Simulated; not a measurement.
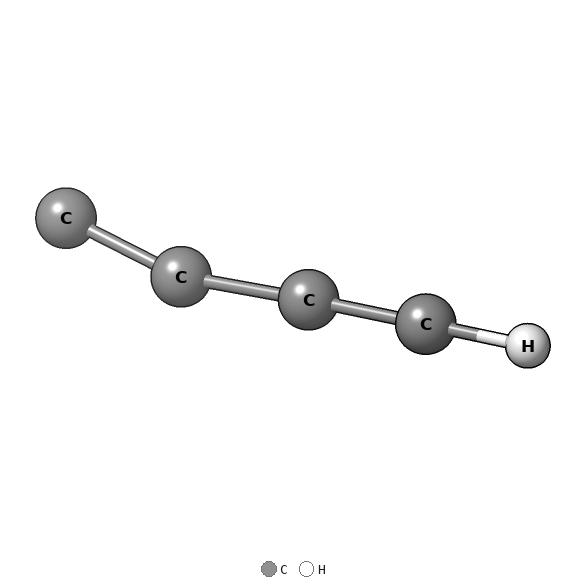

State: neutral, doublet. The computed structure is the end point of a PBE-D4/def2-SVP optimisation. No frequency run is at hand to confirm it as a minimum. Properties computed with UKS PBE-D4/def2-SVP.

What does the calculation give?

The species is C4H.
- dipole moment: 3.53 D
- ⟨S²⟩ of the determinant: 0.767

Cost: the run behind this (5 atoms in its input) took 16 s of wall time on 2 threads of Arm Neoverse V2. The host was shared, so the time is rough. The program was a development build.
